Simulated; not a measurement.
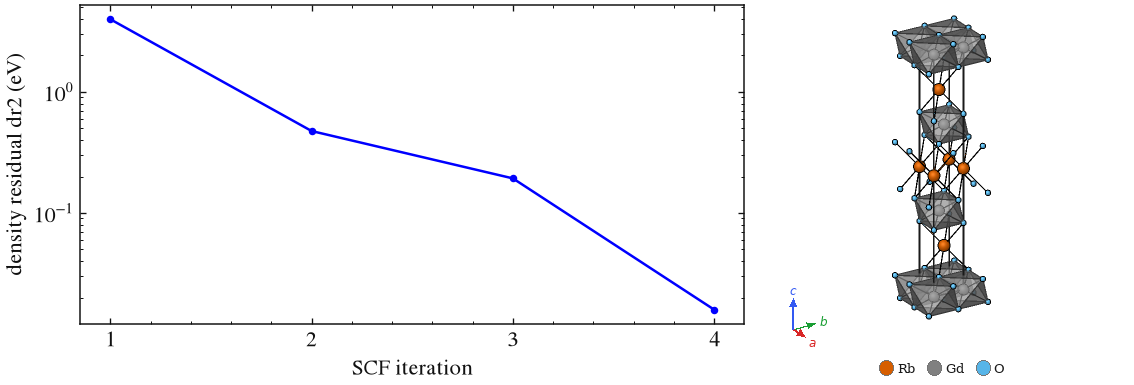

Beside the plot: the structure in its conventional cell.

The plot shows the SCF iterations of a calculation: density residual dr2.

Program: an electronic-structure code.

```
crystal:
  lattice:
    - [1.7719651417, 1.0230445515, 6.5416692513]
    - [-1.7719651417, 1.0230445515, 6.5416692513]
    - [0.0, -2.0460891031, 6.5416692513]
  atoms:
    - { symbol: Rb, position: [0.5, 0.5, 0.5] }
    - { symbol: Gd, position: [0.0, 0.0, 0.0], spin: 7.54, spin_axis: [1.0, 0.0, 0.0] }
    - { symbol: O, position: [0.2748800421, 0.2748800421, 0.2748800421] }
    - { symbol: O, position: [0.7251199579, 0.7251199579, 0.7251199579] }
basis:
  ecutwfc: 420
  ecutrho_ratio: 4
kpoints:
  mp_grid: { grid: [8, 8, 8] }
hamiltonian:
  xc: lda
  hubbard: { sites: [{ species: Gd, l: f, u_eff: 5.0 }] }
scf:
  occupations: { method: gaussian, width: 0.05 }
  lower_state_search: "off"
output:
  forces: true
  stress: false
  eigenvalues: true
  populations: true
  hubbard: { sites: [{ species: Gd, l: f }] }
magnetization:
  noncollinear: true
  spin_orbit: false
  spin_spiral: { q: [0.25, -0.09148583, 0.09148583] }
```

Run as:
```bash
dft run input.yaml --threads 4 --pin off --max-ram 9216MiB --backend cpu --events-out ev --progress --plain --runs-dir out
```

### Was self-consistency reached?

It did not finish: the time limit cut it off after 4 iterations. The residual is still falling at the last step (down to 0.016).

### Read the residual at the first and at the last step drawn.

It starts near 4 and ends near 0.016 eV.

Run time: the LDA+U single point behind this (4 atoms in its input) was stopped at its time limit after 2.1 min of wall time on 4 threads of Arm Neoverse V1, with a peak memory of 4.1 GiB. The host was shared with other jobs. The program was a development build.
